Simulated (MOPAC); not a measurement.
# C2H4BO2 (SMILES C=[C]B(O)O) at PM7-(5 orbitals) (COSMO chloroform, active occupied 2, ci CI, root 2)

Aim: the energy change on altering one bond length of C2H4BO2 at PM7-(5 orbitals) (COSMO chloroform, active occupied 2, ci CI, root 2), from 2 runs. 

The calculation is run with MOPAC 23.2.5.

3 further runs of the same task are left out: 1 that didn't finish, 2 set aside as unsound or not needed.

## Step 1: The structure to begin with

The species is C2H4BO2 (9 atoms), meant as a doublet with charge 0. As SMILES, `C=[C]B(O)O`. The shape is that of a GFN2-xTB optimisation. This is one conformer, not always the lowest.

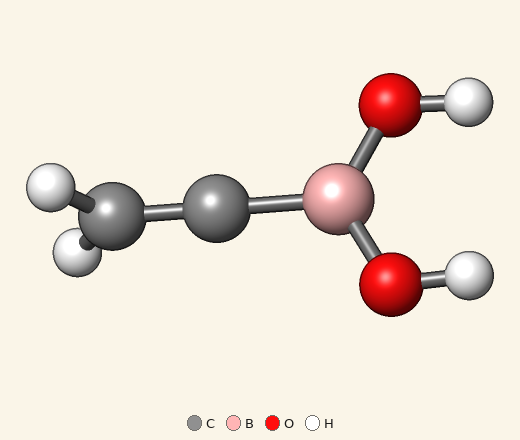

Viewed from a chosen angle; carbon grey, boron pink, oxygen red, hydrogen white.

## Step 2: The vertical excitations at PM7-(5 orbitals) (COSMO chloroform, active occupied 2, ci CI, root 2)

mol.sdf reads:

```

     RDKit          3D

  9  8  0  0  0  0  0  0  0  0999 V2000
   -0.1049    1.6334    1.2474 C   0  0  0  0  0  3  0  0  0  0  0  0
   -0.0431    0.6100    0.4721 C   0  0  0  0  0  2  0  0  0  0  0  0
    0.0348   -0.5773   -0.4377 B   0  0  0  0  0  0  0  0  0  0  0  0
    1.2540   -0.8996   -0.9791 O   0  0  0  0  0  0  0  0  0  0  0  0
   -1.1146   -1.2847   -0.6855 O   0  0  0  0  0  0  0  0  0  0  0  0
    0.0443    1.5774    2.3224 H   0  0  0  0  0  0  0  0  0  0  0  0
   -0.3124    2.6384    0.8893 H   0  0  0  0  0  0  0  0  0  0  0  0
    1.2650   -1.6647   -1.5537 H   0  0  0  0  0  0  0  0  0  0  0  0
   -1.0229   -2.0329   -1.2752 H   0  0  0  0  0  0  0  0  0  0  0  0
  2  1  1  0
  3  2  1  0
  4  3  1  0
  5  3  1  0
  6  1  1  0
  7  1  1  0
  8  4  1  0
  9  5  1  0
M  RAD  2   1   2   2   3
M  END
$$$$
```

run.mop reads:

```
ROOT=2 N**2=2.09 EPS=4.71 C.I.=(5,2) DOUBLET 1SCF MECI RHF PM7- AUX(PRECISION=6) T=10M THREADS=1


C  -0.10490 1  1.63340 1  1.24740 1
C  -0.04310 1  0.61000 1  0.47210 1
B   0.03480 1 -0.57730 1 -0.43770 1
O   1.25400 1 -0.89960 1 -0.97910 1
O  -1.11460 1 -1.28470 1 -0.68550 1
H   0.04430 1  1.57740 1  2.32240 1
H  -0.31240 1  2.63840 1  0.88930 1
H   1.26500 1 -1.66470 1 -1.55370 1
H  -1.02290 1 -2.03290 1 -1.27520 1
```

Launch:

```console
$ obabel mol.sdf -omop -xk "ROOT=2 N**2=2.09 EPS=4.71 C.I.=(5,2) DOUBLET 1SCF MECI RHF PM7- AUX(PRECISION=6) T=10M THREADS=1" -O run.mop
$ mopac run.mop
```

run.out:

```text
MOPAC v23.2.5
PM7- CALCULATION RESULTS

 *  PM7        - The PM7 Hamiltonian to be used
 *  DOUBLET    - SPIN STATE DEFINED AS A DOUBLET
 *  RHF        - RESTRICTED HARTREE-FOCK CALCULATION
 *  C.I.=(N,M) - 2 DOUBLY FILLED LEVELS USED IN A C.I. INVOLVING 5 M.O.'S
 *  ROOT       - IN A C.I. CALCULATION, ROOT "2" TO BE OPTIMIZED.
 *  EPS=4.71   - USE COSMO IMPLICIT SOLVATION MODEL
 *  N**2=2.09  - USED IN COSMO-CI
 *  1SCF       - DO 1 SCF AND THEN STOP
 *  THREADS=1  - MULTI-THREADING NOT USED
 *  AUX        - OUTPUT AUXILIARY INFORMATION
 *  MECI       - M.E.C.I. WORKING TO BE PRINTED
ROOT=2 N**2=2.09 EPS=4.71 C.I.=(5,2) DOUBLET 1SCF MECI RHF PM7- AUX(PRECISION=6) T=10M THREADS=1

   ATOM   CHEMICAL          X               Y               Z
  NUMBER   SYMBOL      (ANGSTROMS)     (ANGSTROMS)     (ANGSTROMS)

     1       C         -0.10490000  *   1.63340000  *   1.24740000  *
     2       C         -0.04310000  *   0.61000000  *   0.47210000  *
     3       B          0.03480000  *  -0.57730000  *  -0.43770000  *
     4       O          1.25400000  *  -0.89960000  *  -0.97910000  *
     5       O         -1.11460000  *  -1.28470000  *  -0.68550000  *
     6       H          0.04430000  *   1.57740000  *   2.32240000  *
     7       H         -0.31240000  *   2.63840000  *   0.88930000  *
     8       H          1.26500000  *  -1.66470000  *  -1.55370000  *
     9       H         -1.02290000  *  -2.03290000  *  -1.27520000  *

          CARTESIAN COORDINATES

    NO.       ATOM           X           Y           Z

     1         C         -0.1049      1.6334      1.2474
     2         C         -0.0431      0.6100      0.4721
     3         B          0.0348     -0.5773     -0.4377
     4         O          1.2540     -0.8996     -0.9791
     5         O         -1.1146     -1.2847     -0.6855
     6         H          0.0443      1.5774      2.3224
     7         H         -0.3124      2.6384      0.8893
     8         H          1.2650     -1.6647     -1.5537
     9         H         -1.0229     -2.0329     -1.2752

           Empirical Formula: C2 H4 O2 B  =     9 atoms

      MOLECULAR POINT GROUP   :   C2v

 DOUBLET STATE CALCULATION

      THERE ARE   13 DOUBLY FILLED LEVELS

      RHF CALCULATION, NO. OF DOUBLY OCCUPIED LEVELS = 13

                       NO. OF SINGLY OCCUPIED LEVELS =    1

 -------------------------------------------------------------------------------
 ROOT=2 N**2=2.09 EPS=4.71 C.I.=(5,2) DOUBLET 1SCF MECI RHF PM7- AUX(PRECISION=6) T=10M THREADS=1

     1SCF WAS SPECIFIED, SO BFGS WAS NOT USED
     SCF FIELD WAS ACHIEVED

                              PM7- CALCULATION

          FINAL HEAT OF FORMATION =        -51.39597 KCAL/MOL =    -215.04072 KJ/MOL
          VAN DER WAALS AREA      =        110.99 SQUARE ANGSTROMS

          DIELECTRIC ENERGY       =         -0.32563 EV
          COSMO AREA              =        110.99 SQUARE ANGSTROMS
          COSMO VOLUME            =         92.34 CUBIC ANGSTROMS

          IONIZATION POTENTIAL    =          9.158122 EV          STATE:   1 DOUBLET B2
          HOMO (SOMO) LUMO (EV)   =      -11.207 ( -4.703)  0.394
          NO. OF FILLED LEVELS    =         13
          AND NO. OF OPEN LEVELS  =          1
          MOLECULAR WEIGHT        =         70.8624         POINT GROUP:  C2v

          MOLECULAR DIMENSIONS (Angstroms)

            Atom       Atom       Distance
            H     9    H     6     5.20729
            H     8    H     7     2.84051
            O     4    O     5     1.48645

          SCF CALCULATIONS        =          2

          WALL-CLOCK TIME         =      0.039 SECONDS
          COMPUTATION TIME        =      0.039 SECONDS

   ATOM   CHEMICAL          X               Y               Z
  NUMBER   SYMBOL      (ANGSTROMS)     (ANGSTROMS)     (ANGSTROMS)

     1       C         -0.10490000  *   1.63340000  *   1.24740000  *
     2       C         -0.04310000  *   0.61000000  *   0.47210000  *
     3       B          0.03480000  *  -0.57730000  *  -0.43770000  *
     4       O          1.25400000  *  -0.89960000  *  -0.97910000  *
     5       O         -1.11460000  *  -1.28470000  *  -0.68550000  *
     6       H          0.04430000  *   1.57740000  *   2.32240000  *
     7       H         -0.31240000  *   2.63840000  *   0.88930000  *
     8       H          1.26500000  *  -1.66470000  *  -1.55370000  *
     9       H         -1.02290000  *  -2.03290000  *  -1.27520000  *

                             CARTESIAN COORDINATES

   1    C       -0.104900000     1.633400000     1.247400000
   2    C       -0.043100000     0.610000000     0.472100000
   3    B        0.034800000    -0.577300000    -0.437700000
   4    O        1.254000000    -0.899600000    -0.979100000
   5    O       -1.114600000    -1.284700000    -0.685500000
   6    H        0.044300000     1.577400000     2.322400000
   7    H       -0.312400000     2.638400000     0.889300000
   8    H        1.265000000    -1.664700000    -1.553700000
   9    H       -1.022900000    -2.032900000    -1.275200000

           Empirical Formula: C2 H4 O2 B  =     9 atoms

      MOLECULAR POINT GROUP   :   C2v

                  EIGENVALUES
 -29.47393 -28.96245 -26.78468 -19.96471 -17.97959 -17.26088 -15.27448 -14.85554
 -13.81432 -13.59390 -12.33637 -11.97104 -11.20699  -4.70339   0.39385   0.67523
   2.57145   2.80115   4.05084   5.52971   5.60241   6.14497   6.18840   6.56614

              NET ATOMIC CHARGES AND DIPOLE CONTRIBUTIONS

  ATOM NO.   TYPE          CHARGE      No. of ELECS.   s-Pop       p-Pop
    1          C          -0.661856        4.6619     1.09017     3.57168
    2          C           0.133565        3.8664     1.22575     2.64069
    3          B           0.463010        2.5370     0.62923     1.90776
    4          O          -0.555723        6.5557     1.77130     4.78442
    5          O          -0.555635        6.5556     1.77129     4.78435
    6          H           0.236376        0.7636     0.76362
    7          H           0.236800        0.7632     0.76320
    8          H           0.351591        0.6484     0.64841
    9          H           0.351873        0.6481     0.64813
 DIPOLE           X         Y         Z       TOTAL
 POINT-CHG.     0.113    -1.711    -1.324     2.166
 HYBRID         0.034    -0.428    -0.329     0.541
 SUM            0.147    -2.138    -1.653     2.707

          ATOMIC ORBITAL ELECTRON POPULATIONS

     Atom    s        px        py        pz
    1  C   1.09017   1.37460   1.09126   1.10583
    2  C   1.22575   1.28314   0.77616   0.58139
    3  B   0.62923   0.66438   0.65936   0.58402
    4  O   1.77130   1.62716   1.54584   1.61143
    5  O   1.77129   1.64423   1.50705   1.63306
    6  H   0.76362
    7  H   0.76320
    8  H   0.64841
    9  H   0.64813

          MULTI-ELECTRON CONFIGURATION INTERACTION CALCULATION

          COMPONENT OF SPIN  =  0.5

           NO OF CONFIGURATIONS CONSIDERED = 100

 CONFIGURATIONS CONSIDERED IN C.I.
 M.O. NUMBER :        12  13  14  15  16
          ENERGY

              1        1   1   1   0   0
         -1.7796       1   1   0   0   0

              2        1   1   1   0   0
          1.4451       1   0   1   0   0

              3        1   1   1   0   0
          4.2554       1   0   0   1   0

              4        1   1   1   0   0
          3.1537       1   0   0   0   1

              5        1   1   1   0   0
          3.4641       0   1   1   0   0

              6        1   1   1   0   0
          5.0951       0   1   0   1   0

              7        1   1   1   0   0
          5.6733       0   1   0   0   1

              8        1   1   1   0   0
          7.0138       0   0   1   1   0

              9        1   1   1   0   0
          7.8858       0   0   1   0   1

             10        1   1   1   0   0
          9.7122       0   0   0   1   1

             11        1   1   0   1   0
          0.8316       1   1   0   0   0

             12        1   1   0   1   0
          4.3042       1   0   1   0   0

             13        1   1   0   1   0
          7.3588       1   0   0   1   0

             14        1   1   0   1   0
          5.9284       1   0   0   0   1

             15        1   1   0   1   0
          5.2087       0   1   1   0   0

             16        1   1   0   1   0
          7.0839       0   1   0   1   0

             17        1   1   0   1   0
          7.3334       0   1   0   0   1

             18        1   1   0   1   0
          9.2505       0   0   1   1   0

             19        1   1   0   1   0
          9.7938       0   0   1   0   1

             20        1   1   0   1   0
         11.8645       0   0   0   1   1

             21        1   1   0   0   1
          0.3447       1   1   0   0   0

             22        1   1   0   0   1
          2.0917       1   0   1   0   0

             23        1   1   0   0   1
          4.8175       1   0   0   1   0

             24        1   1   0   0   1
          4.9459       1   0   0   0   1

             25        1   1   0   0   1
          6.0669       0   1   1   0   0

             26        1   1   0   0   1
          7.6134       0   1   0   1   0

             27        1   1   0   0   1
          9.4217       0   1   0   0   1

             28        1   1   0   0   1
          8.0543       0   0   1   1   0

             29        1   1   0   0   1
         10.1564       0   0   1   0   1

             30        1   1   0   0   1
         11.8984       0   0   0   1   1

             31        1   0   1   1   0
          3.3274       1   1   0   0   0

             32        1   0   1   1   0
          8.7992       1   0   1   0   0

             33        1   0   1   1   0
         12.1017       1   0   0   1   0

             34        1   0   1   1   0
          8.9455       1   0   0   0   1

             35        1   0   1   1   0
          6.6732       0   1   1   0   0

             36        1   0   1   1   0
          8.7964       0   1   0   1   0

             37        1   0   1   1   0
          7.3201       0   1   0   0   1

             38        1   0   1   1   0
         12.9621       0   0   1   1   0

             39        1   0   1   1   0
         11.7796       0   0   1   0   1

             40        1   0   1   1   0
         14.0983       0   0   0   1   1

             41        1   0   1   0   1
          3.1344       1   1   0   0   0

             42        1   0   1   0   1
          6.8804       1   0   1   0   0

             43        1   0   1   0   1
          9.8542       1   0   0   1   0

             44        1   0   1   0   1
          8.2569       1   0   0   0   1

             45        1   0   1   0   1
          7.8252       0   1   1   0   0

             46        1   0   1   0   1
          9.6197       0   1   0   1   0

             47        1   0   1   0   1
          9.7023       0   1   0   0   1

             48        1   0   1   0   1
         12.0597       0   0   1   1   0

             49        1   0   1   0   1
         12.4361       0   0   1   0   1

             50        1   0   1   0   1
         14.4260       0   0   0   1   1

             51        1   0   0   1   1
          5.9411       1   1   0   0   0

             52        1   0   0   1   1
          9.9350       1   0   1   0   0

             53        1   0   0   1   1
         13.1531       1   0   0   1   0

             54        1   0   0   1   1
         11.2270       1   0   0   0   1

             55        1   0   0   1   1
          9.7652       0   1   1   0   0

             56        1   0   0   1   1
         11.8040       0   1   0   1   0

             57        1   0   0   1   1
         11.5578       0   1   0   0   1

             58        1   0   0   1   1
         14.4919       0   0   1   1   0

             59        1   0   0   1   1
         14.5395       0   0   1   0   1

             60        1   0   0   1   1
         16.7738       0   0   0   1   1

             61        0   1   1   1   0
          4.5213       1   1   0   0   0

             62        0   1   1   1   0
          6.9627       1   0   1   0   0

             63        0   1   1   1   0
          9.1506       1   0   0   1   0

             64        0   1   1   1   0
          9.0652       1   0   0   0   1

             65        0   1   1   1   0
         13.2850       0   1   1   0   0

             66        0   1   1   1   0
         14.2936       0   1   0   1   0

             67        0   1   1   1   0
         15.8881       0   1   0   0   1

             68        0   1   1   1   0
         15.4289       0   0   1   1   0

             69        0   1   1   1   0
         17.3172       0   0   1   0   1

             70        0   1   1   1   0
         18.5213       0   0   0   1   1

             71        0   1   1   0   1
          6.0082       1   1   0   0   0

             72        0   1   1   0   1
          6.7238       1   0   1   0   0

             73        0   1   1   0   1
          8.5829       1   0   0   1   0

             74        0   1   1   0   1
         10.0564       1   0   0   0   1

             75        0   1   1   0   1
         16.1170       0   1   1   0   0

             76        0   1   1   0   1
         16.7968       0   1   0   1   0

             77        0   1   1   0   1
         19.9502       0   1   0   0   1

             78        0   1   1   0   1
         16.2064       0   0   1   1   0

             79        0   1   1   0   1
         19.6536       0   0   1   0   1

             80        0   1   1   0   1
         20.5289       0   0   0   1   1

             81        0   1   0   1   1
          7.6355       1   1   0   0   0

             82        0   1   0   1   1
          8.5991       1   0   1   0   0

             83        0   1   0   1   1
         10.7026       1   0   0   1   0

             84        0   1   0   1   1
         11.8473       1   0   0   0   1

             85        0   1   0   1   1
         16.8777       0   1   1   0   0

             86        0   1   0   1   1
         17.8018       0   1   0   1   0

             87        0   1   0   1   1
         20.6264       0   1   0   0   1

             88        0   1   0   1   1
         17.4593       0   0   1   1   0

             89        0   1   0   1   1
         20.5777       0   0   1   0   1

             90        0   1   0   1   1
         21.6974       0   0   0   1   1

             91        0   0   1   1   1
          9.1191       1   1   0   0   0

             92        0   0   1   1   1
         12.0818       1   0   1   0   0

             93        0   0   1   1   1
         14.4332       1   0   0   1   0

             94        0   0   1   1   1
         13.8522       1   0   0   0   1

             95        0   0   1   1   1
         17.3299       0   1   1   0   0

             96        0   0   1   1   1
         18.5020       0   1   0   1   0

             97        0   0   1   1   1
         19.6009       0   1   0   0   1

             98        0   0   1   1   1
         20.1586       0   0   1   1   0

             99        0   0   1   1   1
         21.5513       0   0   1   0   1

            100        0   0   1   1   1
         22.9189       0   0   0   1   1

  STATE       ENERGY (EV)        Q.N.  SPIN   SYMMETRY              POLARIZATION
         ABSOLUTE     RELATIVE                                X           Y           Z

    1    -2.088657    0.000000     1   DOUBLET     B1
    2+    0.155542    2.244199     1+  DOUBLET     B2
    3     0.671207    2.759863     2   DOUBLET     B1        0.0000      0.0001      0.0000
    4     0.897301    2.985958     2   DOUBLET     B2        0.0000      0.0055      0.0032
    5     1.507056    3.595712     1   QUARTET     B1
    6     2.044364    4.133021     3   DOUBLET     B1
    7     2.137009    4.225665     1   DOUBLET     A2
    8     2.772311    4.860967     1   QUARTET     B2
    9     2.973124    5.061781     3   DOUBLET     B2        0.0000      0.0002      0.0001
   10     3.295768    5.384424     1   QUARTET     A2
   11     3.923509    6.012166     4   DOUBLET     B2        0.0001      0.0236      0.0140
   12     4.022340    6.110996     4   DOUBLET     B1        0.0000      0.0001      0.0001
   13     4.274129    6.362786     1   QUARTET     A1
   14     4.435969    6.524626     2   DOUBLET     A2
   15     4.421541    6.510198     1   DOUBLET     A1        0.0008      0.0000      0.0000
   16     4.907453    6.996109     5   DOUBLET     B2        0.0011      0.2911      0.1678
   17     4.732371    6.821027     2   QUARTET     B1
   18     4.823488    6.912145     5   DOUBLET     B1        0.0000      0.0005      0.0003
   19     5.655133    7.743789     3   DOUBLET     A2        0.0002      0.0000      0.0000
   20     5.740568    7.829224     2   QUARTET     A2
   21     5.796742    7.885399     4   DOUBLET     A2        0.0002      0.0000      0.0000
   22     5.825955    7.914611     2   DOUBLET     A1        0.6624      0.0174      0.0101
   23     6.148427    8.237084     6   DOUBLET     B2        0.0001      0.0373      0.0214
   24     6.344155    8.432812     2   QUARTET     A1
   25     6.454564    8.543221     3   DOUBLET     A1        0.0001      0.0000      0.0000
   26     6.672469    8.761126     1   SEXTET      A2
   27     6.730856    8.819512     4   DOUBLET     A1        0.0024      0.0001      0.0000
[... 60 lines of this table left out ...]
   88    17.205570   19.294226    19   DOUBLET     A2
   89    17.768425   19.857081     4   QUARTET     B1
   90    17.837218   19.925875    16   DOUBLET     B1
   91    18.261262   20.349918     4   QUARTET     B2
   92    18.628217   20.716873    16   DOUBLET     B2
   93    19.554405   21.643062    17   DOUBLET     B2
   94    19.542204   21.630861    18   DOUBLET     B2        0.0000      0.0000      0.0000
   95    19.901709   21.990365    17   DOUBLET     B1
   96    20.356843   22.445499    18   DOUBLET     B1
   97    20.467599   22.556255    19   DOUBLET     B2        0.0000      0.0000      0.0000
   98    20.495444   22.584100    19   DOUBLET     B1
   99    23.390733   25.479389    20   DOUBLET     B1
  100    24.243979   26.332635    20   DOUBLET     B2

           'RELATIVE ENERGY' Is relative to the lowest state calculated.
           This may or may not be the ground state.
           The "+" symbol indicates the root used.

 *                    *
 * JOB ENDED NORMALLY *
 *                    *

 TOTAL JOB TIME:             0.08 SECONDS

 == MOPAC DONE ==
```

It took 0.1 s on 1 thread of Arm Neoverse N1, shared host.

The roots found:

```csv
excited state,energy (eV),label
1,2.244,doublet
2,2.760,doublet
3,2.986,doublet
4,3.596,quartet
5,4.133,doublet
6,4.226,doublet
7,4.861,quartet
8,5.062,doublet
9,5.384,quartet
10,6.012,doublet
11,6.111,doublet
12,6.363,quartet
13,6.525,doublet
14,6.510,doublet
15,6.996,doublet
16,6.821,quartet
17,6.912,doublet
18,7.744,doublet
19,7.829,quartet
20,7.885,doublet
```

(Part 1 of 2 ends here.)
